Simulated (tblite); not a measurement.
Run report: C5H8AlN, geometry relaxation (part 1 of 4)

C5H8AlN, computed with GFN2-xTB geometry optimisation, gas phase (tblite 0.8.0).

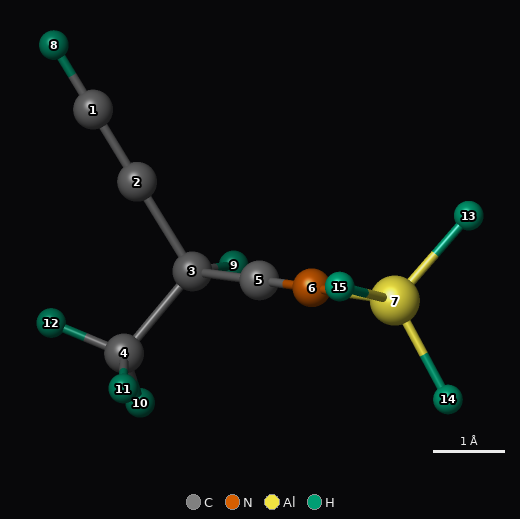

The starting structure (ball-and-stick view, seen at a tilt; atoms are numbered from 1 in the order of the input). Sticks mark near contacts. Bond lengths as drawn: Al–H 1.59 to 1.60 Å, Al–N 1.88 Å, C–C 1.20 to 1.51 Å, C–H 1.07 to 1.12 Å and C–N 1.16 Å.

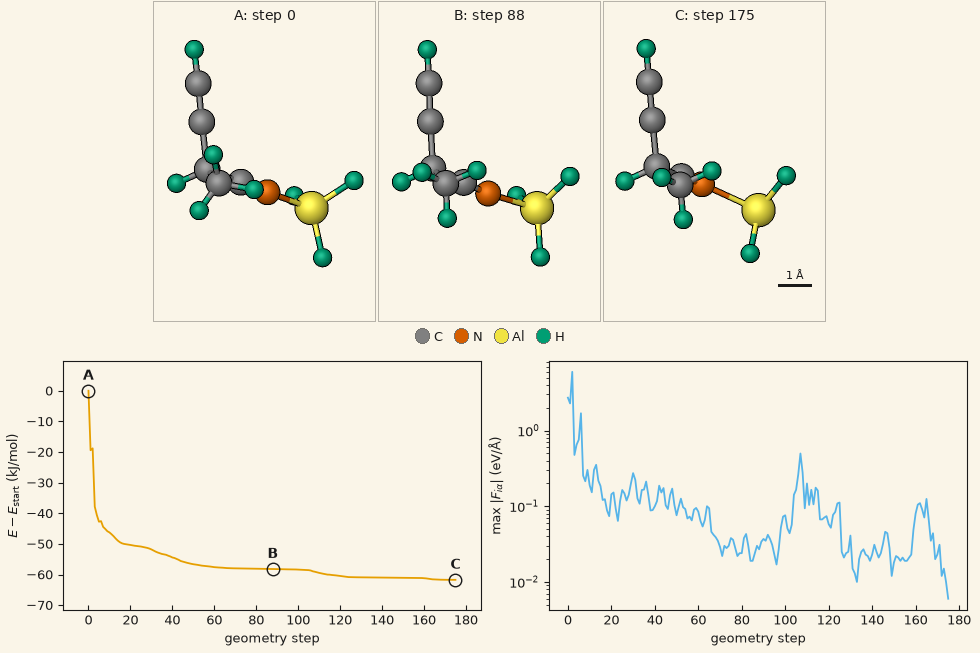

Frames of the relaxation (ball-and-stick view, seen at a tilt) above the curves, on which the letters mark them (steps are counted from 0).

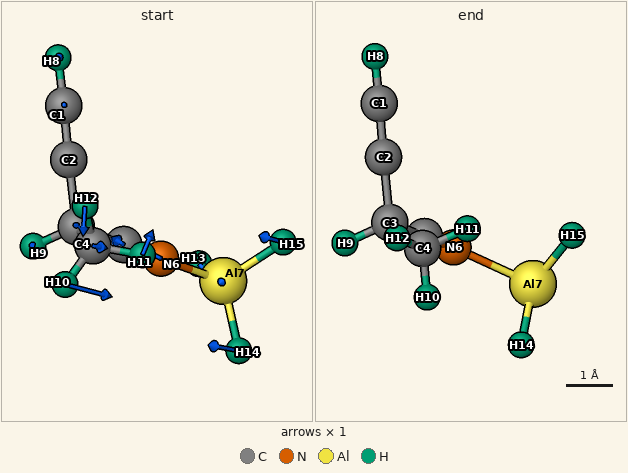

Before (left) and after (right) the relaxation, at one scale (ball-and-stick view, seen at a tilt). The blue arrows give the displacements, at true length. Over 175 geometry steps the energy falls by 61.7 kJ/mol. Largest force component: 2.7 eV/Å at the start, 0.006 eV/Å at the end. The largest move after the best rigid fit is that of H10, 1.31 Å. Largest moves by element: H 1.31 Å, N 0.74 Å, C 0.48 Å, Al 0.23 Å. Distances before and after: N6–Al7 1.881 → 1.992 Å, Al7–H13 1.597 → 1.559 Å, C2–C3 1.494 → 1.459 Å, C3–C5 1.471 → 1.436 Å. Among the angles that change: C5–N6–Al7 178.6° → 140.3°, N6–Al7–H14 112.5° → 94.9°, N6–Al7–H15 111.0° → 95.5°. (Atoms are counted from 1 in the order of the input.)

The input that produced these results follows, with the program's output.

### Input
```
{"job": {"kind": "relax", "xc": "GFN2-xTB", "basis": "xTB"}, "charge": 0, "multiplicity": 1}
C     -2.097600     2.307800    -0.045400
C     -1.681800     1.207900    -0.294000
C     -1.137600    -0.152300    -0.584900
C     -1.828000    -1.147000     0.313100
C      0.315200    -0.169000    -0.356200
N      1.456800    -0.186400    -0.172000
Al     3.305800    -0.214700     0.172100
H     -2.485900     3.284100     0.157000
H     -1.318300    -0.342300    -1.659000
H     -2.175700    -2.025000    -0.259900
H     -1.158000    -1.415900     1.166700
H     -2.699900    -0.617700     0.780600
H      3.946700     0.774700    -0.905700
H      3.926600    -1.667800     0.036300
H      3.627300     0.371600     1.629400
```

The first line tells a small driver script what to run in tblite; the rest is the geometry in Å.

Command:
```bash
OMP_NUM_THREADS=1 python <driver script> task.json out
```

### Log
```
step      E/eV     max force
  0    -507.93411    2.780
  1    -508.13540    2.354
  2    -508.12900    6.044
  3    -508.32629    0.698
  4    -508.35499    0.671
  5    -508.37725    0.793
  6    -508.37536    1.861
  7    -508.39477    0.292
  8    -508.40169    0.219
  9    -508.40940    0.367
 10    -508.41348    0.242
 11    -508.41962    0.186
 12    -508.42648    0.351
 13    -508.43443    0.398
 14    -508.44136    0.245
 15    -508.44674    0.205
 16    -508.45040    0.171
 17    -508.45249    0.162
 18    -508.45355    0.090
 19    -508.45454    0.086
 20    -508.45590    0.154
 21    -508.45741    0.166
 22    -508.45857    0.098
 23    -508.45934    0.077
 24    -508.46013    0.117
 25    -508.46125    0.169
 26    -508.46268    0.163
 27    -508.46419    0.123
 28    -508.46584    0.162
 29    -508.46804    0.215
 30    -508.47103    0.289
 31    -508.47468    0.235
 32    -508.47835    0.157
 33    -508.48141    0.132
 34    -508.48399    0.181
 35    -508.48636    0.178
 36    -508.48788    0.218
 37    -508.48920    0.194
 38    -508.49227    0.120
 39    -508.49477    0.106
 40    -508.49832    0.137
 41    -508.50001    0.131
 42    -508.50298    0.196
 43    -508.50624    0.161
 44    -508.51026    0.187
 45    -508.51241    0.138
 46    -508.51463    0.118
 47    -508.51633    0.148
 48    -508.51812    0.189
 49    -508.51971    0.137
 50    -508.52116    0.099
 51    -508.52203    0.135
 52    -508.52324    0.153
 53    -508.52457    0.110
 54    -508.52588    0.104
 55    -508.52676    0.085
 56    -508.52739    0.089
 57    -508.52801    0.082
 58    -508.52894    0.097
 59    -508.53010    0.106
 60    -508.53106    0.106
 61    -508.53177    0.074
 62    -508.53218    0.056
 63    -508.53251    0.075
 64    -508.53293    0.114
 65    -508.53364    0.115
 66    -508.53422    0.062
 67    -508.53458    0.046
 68    -508.53479    0.047
 69    -508.53496    0.041
 70    -508.53511    0.032
 71    -508.53522    0.029
 72    -508.53530    0.030
 73    -508.53540    0.031
 74    -508.53553    0.035
 75    -508.53569    0.041
 76    -508.53588    0.039
 77    -508.53603    0.033
 78    -508.53613    0.028
 79    -508.53622    0.027
 80    -508.53632    0.032
 81    -508.53645    0.041
 82    -508.53660    0.045
 83    -508.53675    0.033
 84    -508.53685    0.027
 85    -508.53692    0.024
 86    -508.53699    0.030
 87    -508.53711    0.033
 88    -508.53729    0.030
 89    -508.53751    0.041
 90    -508.53772    0.042
 91    -508.53789    0.042
 92    -508.53807    0.044
 93    -508.53826    0.039
 94    -508.53840    0.032
 95    -508.53847    0.024
 96    -508.53852    0.019
 97    -508.53858    0.029
 98    -508.53870    0.055
 99    -508.53894    0.075
100    -508.53926    0.077
101    -508.53958    0.051
102    -508.53987    0.047
103    -508.54017    0.059
104    -508.54047    0.145
105    -508.54115    0.166
106    -508.54238    0.265
107    -508.54515    0.502
108    -508.54666    0.285
109    -508.54869    0.127
110    -508.55043    0.200
111    -508.55201    0.111
112    -508.55347    0.179
113    -508.55467    0.122
114    -508.55624    0.187
115    -508.55647    0.180
116    -508.55752    0.070
117    -508.55807    0.072
118    -508.55893    0.077
119    -508.56002    0.094
120    -508.56079    0.071
121    -508.56176    0.059
122    -508.56286    0.084
123    -508.56401    0.087
124    -508.56465    0.115
125    -508.56488    0.114
126    -508.56512    0.034
127    -508.56524    0.024
128    -508.56532    0.026
129    -508.56539    0.026
130    -508.56542    0.042
131    -508.56547    0.018
132    -508.56550    0.014
133    -508.56553    0.011
134    -508.56556    0.020
135    -508.56562    0.026
136    -508.56570    0.027
137    -508.56578    0.026
138    -508.56586    0.023
139    -508.56592    0.021
140    -508.56600    0.024
141    -508.56609    0.032
142    -508.56618    0.028
143    -508.56626    0.022
144    -508.56635    0.026
145    -508.56645    0.033
146    -508.56659    0.047
147    -508.56673    0.045
148    -508.56684    0.030
149    -508.56690    0.017
150    -508.56696    0.018
151    -508.56701    0.022
152    -508.56709    0.024
153    -508.56719    0.027
154    -508.56728    0.028
155    -508.56737    0.021
156    -508.56744    0.021
157    -508.56752    0.021
158    -508.56764    0.031
159    -508.56786    0.054
160    -508.56829    0.082
161    -508.56903    0.110
162    -508.57009    0.120
163    -508.57126    0.094
164    -508.57220    0.072
165    -508.57259    0.125
166    -508.57302    0.071
167    -508.57334    0.041
168    -508.57352    0.045
169    -508.57375    0.021
170    -508.57385    0.025
171    -508.57389    0.037
172    -508.57391    0.013
173    -508.57393    0.015
174    -508.57394    0.012
175    -508.57395    0.008
```

### Trajectory as extended XYZ (Å, eV, eV/Å), 52 of the 176 frames kept, from step=0 to step=175
```
15
Properties=species:S:1:pos:R:3:forces:R:3 step=0 energy=-507.93411
C    -2.0976    2.3078   -0.0454    0.0410  -0.0560  -0.0510
C    -1.6818    1.2079   -0.2940    0.5100   0.0590  -0.1330
C    -1.1376   -0.1523   -0.5849    0.8230   1.4550  -0.2950
C    -1.8280   -1.1470    0.3131   -0.7210  -0.3620   1.2870
C     0.3152   -0.1690   -0.3562   -0.2460   0.1760  -0.2020
N     1.4568   -0.1864   -0.1720   -1.7350  -0.0390  -0.2380
Al    3.3058   -0.2147    0.1721    2.7200   0.3140   0.4810
H    -2.4859    3.2841    0.1570    0.2240  -0.7040  -0.1170
H    -1.3183   -0.3423   -1.6590    0.1220  -0.0260   0.2380
H    -2.1757   -2.0250   -0.2599    0.2850   0.3650   0.5960
H    -1.1580   -1.4159    1.1667   -0.5860  -0.1540  -0.7740
H    -2.6999   -0.6177    0.7806    0.5210  -0.7420  -0.4420
H     3.9467    0.7747   -0.9057   -0.6390  -0.0950  -0.1100
H     3.9266   -1.6678    0.0363   -0.6470  -0.0770  -0.1020
H     3.6273    0.3716    1.6294   -0.6730  -0.1130  -0.1360
15
Properties=species:S:1:pos:R:3:forces:R:3 step=3 energy=-508.32629
C    -2.0931    2.3006   -0.0492    0.0320   0.0330  -0.0180
C    -1.6537    1.2189   -0.3013    0.2710   0.1320  -0.1040
C    -1.1278   -0.1062   -0.5877   -0.3580  -0.4760   0.1190
C    -1.8406   -1.1465    0.3389    0.2920   0.4410  -0.4560
C     0.2852   -0.1564   -0.3697    0.3600   0.1740   0.0210
N     1.4162   -0.1905   -0.1754    0.0490  -0.0670   0.0550
Al    3.4355   -0.1981    0.1936    0.4480   0.0580   0.0150
H    -2.4772    3.2529    0.1525   -0.0750   0.0800   0.0430
H    -1.3118   -0.3427   -1.6461   -0.0160   0.0310   0.0460
H    -2.1619   -2.0100   -0.2298    0.0600  -0.1080   0.0560
H    -1.1786   -1.4305    1.1417    0.1220  -0.2350   0.1650
H    -2.6925   -0.6474    0.7684   -0.4000  -0.0390   0.1560
H     3.9136    0.7725   -0.9153   -0.2040   0.1410  -0.2710
H     3.8919   -1.6757    0.0304   -0.2750  -0.2220  -0.0690
H     3.5908    0.3673    1.6273   -0.3070   0.0580   0.2410
15
Properties=species:S:1:pos:R:3:forces:R:3 step=7 energy=-508.39477
C    -2.0878    2.3013   -0.0525   -0.0230   0.1790   0.0180
C    -1.6219    1.2332   -0.3131    0.0910  -0.0800  -0.0460
C    -1.1332   -0.1140   -0.5847    0.2540   0.1440  -0.0070
C    -1.8357   -1.1298    0.3333   -0.0970  -0.1550   0.1790
C     0.2953   -0.1413   -0.3728    0.1110  -0.0860   0.0430
N     1.4229   -0.1965   -0.1690    0.1510   0.0300   0.0400
Al    3.5051   -0.1894    0.2003   -0.2330  -0.0060  -0.0360
H    -2.4813    3.2519    0.1552    0.0070  -0.0080   0.0020
H    -1.3135   -0.3417   -1.6426   -0.0300  -0.0190  -0.0300
H    -2.1498   -2.0115   -0.2167    0.0440  -0.0230  -0.0630
H    -1.1791   -1.4496    1.1406   -0.0150   0.0540  -0.0040
H    -2.7166   -0.6644    0.7735    0.0270  -0.0630  -0.0200
H     3.8855    0.7872   -0.9465   -0.0500   0.0840  -0.1460
H     3.8553   -1.6998    0.0217   -0.1130  -0.0810  -0.0350
H     3.5505    0.3723    1.6514   -0.1230   0.0300   0.1060
15
Properties=species:S:1:pos:R:3:forces:R:3 step=10 energy=-508.41348
C    -2.0821    2.3080   -0.0549    0.1360  -0.1900  -0.0620
C    -1.6072    1.2401   -0.3178   -0.0060   0.1530   0.0840
C    -1.1139   -0.1107   -0.5824   -0.0570  -0.0320   0.0700
C    -1.8376   -1.1358    0.3403    0.1460   0.0900  -0.1390
C     0.3160   -0.1471   -0.3675    0.0130  -0.0500   0.0130
N     1.4446   -0.1948   -0.1619   -0.0410   0.0160   0.0050
Al    3.4891   -0.1874    0.1962   -0.0950   0.0440  -0.0080
H    -2.4834    3.2554    0.1569    0.0250  -0.0370  -0.0210
H    -1.3156   -0.3428   -1.6417    0.1000   0.0140   0.1400
H    -2.1412   -2.0155   -0.2218    0.0600   0.0310  -0.0050
H    -1.1784   -1.4497    1.1449   -0.0190   0.0130   0.0530
H    -2.7230   -0.6741    0.7744    0.0630  -0.0310  -0.0480
H     3.8719    0.8003   -0.9712   -0.0910  -0.0560   0.0370
H     3.8315   -1.7149    0.0152   -0.1270   0.0720  -0.0170
H     3.5248    0.3769    1.6693   -0.1080  -0.0370  -0.1020
15
Properties=species:S:1:pos:R:3:forces:R:3 step=14 energy=-508.44136
C    -2.0515    2.3104   -0.0651   -0.0630   0.1810   0.0720
C    -1.5611    1.2494   -0.3073    0.0950  -0.2180   0.0600
C    -1.0834   -0.1055   -0.5595    0.0280  -0.0610  -0.0380
C    -1.8096   -1.1326    0.3339   -0.0900  -0.1130   0.1750
C     0.3411   -0.1659   -0.3544   -0.0840   0.1260   0.0380
N     1.4684   -0.1889   -0.1484    0.0030  -0.0410  -0.0030
Al    3.4419   -0.1738    0.1864    0.0490  -0.0590  -0.0290
H    -2.4753    3.2452    0.1508    0.0340   0.0460  -0.0340
H    -1.2870   -0.3403   -1.6085    0.0510   0.0110  -0.1820
H    -2.1013   -2.0112   -0.2336    0.1160  -0.0370  -0.0460
H    -1.1827   -1.4445    1.1635    0.0860  -0.0170   0.0310
H    -2.7111   -0.6982    0.7555   -0.0520   0.1160  -0.0430
H     3.8165    0.8033   -0.9982   -0.0540  -0.0470   0.0930
H     3.7466   -1.7126   -0.0015   -0.0730   0.1040  -0.0070
H     3.4441    0.3733    1.6644   -0.0460   0.0080  -0.0900
15
Properties=species:S:1:pos:R:3:forces:R:3 step=17 energy=-508.45249
C    -2.0392    2.3111   -0.0645    0.0580  -0.1100   0.0120
C    -1.5457    1.2448   -0.2912   -0.1240   0.0940   0.0450
C    -1.0772   -0.1114   -0.5549   -0.0260   0.0270  -0.0350
C    -1.8041   -1.1388    0.3423   -0.0020  -0.0030  -0.0230
C     0.3420   -0.1602   -0.3456    0.0620   0.0140   0.0250
N     1.4699   -0.1910   -0.1455   -0.0250  -0.0110   0.0020
Al    3.4293   -0.1741    0.1809   -0.0210  -0.0030   0.0100
H    -2.4671    3.2461    0.1441    0.0570   0.0320  -0.0210
H    -1.2687   -0.3374   -1.6122    0.0080   0.0190  -0.0400
H    -2.0751   -2.0137   -0.2405    0.0460  -0.0730   0.0460
H    -1.1758   -1.4441    1.1745    0.0090   0.0020   0.0100
H    -2.7103   -0.6936    0.7433   -0.0320   0.0040  -0.0100
H     3.7927    0.7965   -0.9929    0.0090   0.0410  -0.0170
H     3.7112   -1.6984   -0.0077   -0.0060  -0.0750  -0.0250
H     3.4136    0.3720    1.6479   -0.0140   0.0440   0.0210
15
Properties=species:S:1:pos:R:3:forces:R:3 step=21 energy=-508.45741
C    -2.0308    2.3116   -0.0554   -0.0590   0.1520   0.0320
C    -1.5558    1.2398   -0.2818    0.0530  -0.1370  -0.0710
C    -1.0765   -0.1100   -0.5577    0.0050  -0.0320   0.0410
C    -1.8006   -1.1420    0.3412    0.0250  -0.0170  -0.0110
C     0.3443   -0.1537   -0.3392   -0.1080  -0.0100  -0.0390
N     1.4715   -0.1950   -0.1411    0.0000   0.0000   0.0180
Al    3.4211   -0.1756    0.1801    0.0170  -0.0110  -0.0140
H    -2.4478    3.2547    0.1366    0.0360   0.0290   0.0160
H    -1.2586   -0.3299   -1.6203   -0.0040   0.0180   0.0530
H    -2.0511   -2.0317   -0.2304    0.0050   0.0030   0.0200
H    -1.1733   -1.4400    1.1794   -0.0260   0.0740  -0.0110
H    -2.7145   -0.6965    0.7328    0.0470  -0.0860  -0.0490
H     3.7827    0.8042   -0.9959    0.0080  -0.0120   0.0290
H     3.6912   -1.7108   -0.0173   -0.0050   0.0240   0.0000
H     3.3939    0.3830    1.6471    0.0060   0.0060  -0.0130
```

Time and hardware: the GFN2-xTB geometry optimisation behind this (15 atoms in its input) took 1.8 s on one thread of Arm Neoverse N1, with a peak memory of 0.18 GiB. The host was shared with other jobs.
